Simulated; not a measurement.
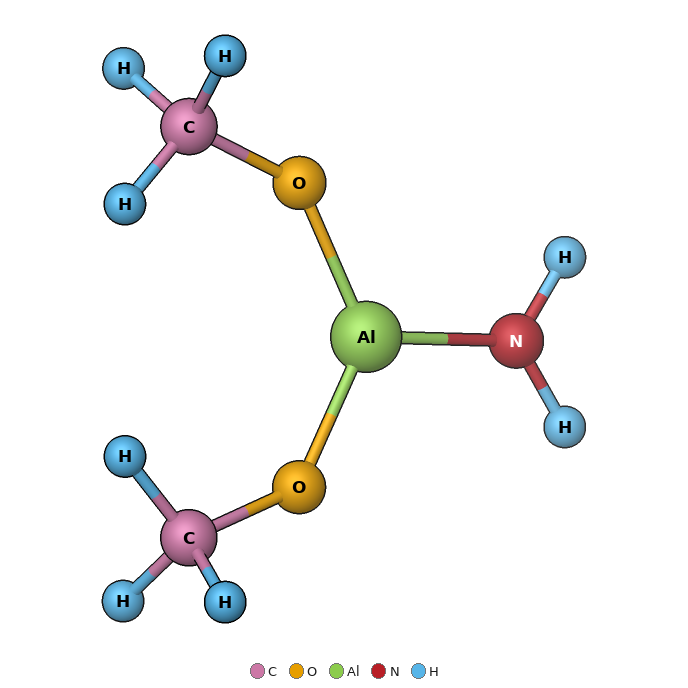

The structure as it stands in the input.

Input:

```yaml
crystal:
  periodic: [false, false, false]
  atoms:
    - {symbol: C, position_ang: [0.177164, 0.512477, 2.216653]}
    - {symbol: O, position_ang: [0.397064, -0.547853, 1.343131]}
    - {symbol: Al, position_ang: [0.261889, -0.915398, -0.291277]}
    - {symbol: N, position_ang: [0.723130, -2.528388, -0.808319]}
    - {symbol: O, position_ang: [-0.283380, 0.157512, -1.464440]}
    - {symbol: C, position_ang: [-0.747189, 1.464412, -1.576901]}
    - {symbol: H, position_ang: [-0.580180, 0.242927, 2.961512]}
    - {symbol: H, position_ang: [1.099715, 0.759920, 2.753729]}
    - {symbol: H, position_ang: [-0.165575, 1.421356, 1.706064]}
    - {symbol: H, position_ang: [1.062938, -3.247266, -0.193190]}
    - {symbol: H, position_ang: [0.682810, -2.854196, -1.758511]}
    - {symbol: H, position_ang: [-1.776399, 1.473436, -1.953333]}
    - {symbol: H, position_ang: [-0.736539, 2.004225, -0.621536]}
    - {symbol: H, position_ang: [-0.128447, 2.027536, -2.284582]}
basis:
  gaussian: {orbitals: "6-31G*"}
magnetization: {spin_polarized: true, initial_magnetization: 0}
hamiltonian: {xc: {name: revPBE}}
md: {timestep: 1 fs, n_steps: 30, ensemble: nvt_langevin, temperature: 1500, initial_velocities: maxwell_boltzmann, friction: 0.01, seed: 790}
```

It was started with:

```sh
dft run in.yaml --threads 4 --pin off --events-out ev --progress --plain --max-ram 11315MiB
```

Result (its end):

```
mean field -14381.92963003 eV, -528.5261654816 hartree, gradient 2.2e-5 eV, S^2 0.000000; 1 other end points of the search recorded, 0 dependent functions left out
the calculation of the forces begins
reference -14381.92968371 eV, -528.5261674543 hartree; 28, 28 occupied and 82, 82 virtual orbitals, 1348 factors
md step    30: t =    30.00 fs  T =   914.3 K  F+E_penalty+E_count = -14381.92963003 eV  E_kin = 1.654537 eV  (36 SCF iters)
Total energy: -14381.92968371 eV, -528.5261674543 hartree
Atom 0 at     0.185598     0.408691     2.366885 Å, force    -2.371371    -4.513263    -1.042908 eV/Å
Atom 1 at     0.983328    -0.309776     1.358199 Å, force    -2.646022     0.160150    -1.265583 eV/Å
Atom 2 at     0.004076    -0.893722    -0.222337 Å, force     2.490538     1.254298    -0.133279 eV/Å
Atom 3 at     0.775061    -2.312136    -1.063869 Å, force    -3.229557     1.731172    -1.764763 eV/Å
Atom 4 at    -0.443823     0.156333    -1.611229 Å, force    -0.544131     0.949813     1.009587 eV/Å
Atom 5 at    -0.930418     1.541597    -1.487192 Å, force     0.951529    -0.244775     1.210155 eV/Å
Atom 6 at    -0.632672    -0.344292     2.904815 Å, force     1.745119     1.579039    -0.952619 eV/Å
Atom 7 at     0.807584     0.769270     3.085150 Å, force     2.453144     0.788941     2.669094 eV/Å
Atom 8 at    -0.367321     1.265965     2.080378 Å, force    -0.968052     1.212821    -1.262764 eV/Å
Atom 9 at     1.443868    -2.780538    -0.561307 Å, force     2.080323    -2.278915     1.248205 eV/Å
Atom 10 at     0.339639    -2.766138    -1.908379 Å, force     0.901896     0.286956     1.267061 eV/Å
Atom 11 at    -2.037023     1.489463    -1.370034 Å, force     0.220306     0.466607    -0.324182 eV/Å
Atom 12 at    -0.502982     2.025478    -0.493051 Å, force    -0.638412    -0.457697    -1.758236 eV/Å
Atom 13 at    -0.606972     2.179206    -2.394499 Å, force    -0.445310    -0.935147     1.100232 eV/Å
Dipole moment:    -0.465412    -0.037128     0.157853 e Å
```

Self-consistency was reached.

Timing: a run of the calculation behind this (14 atoms in its input) took 75 s of wall time on 4 threads of Arm Neoverse V2. The host was shared with other jobs. The program was a development build.
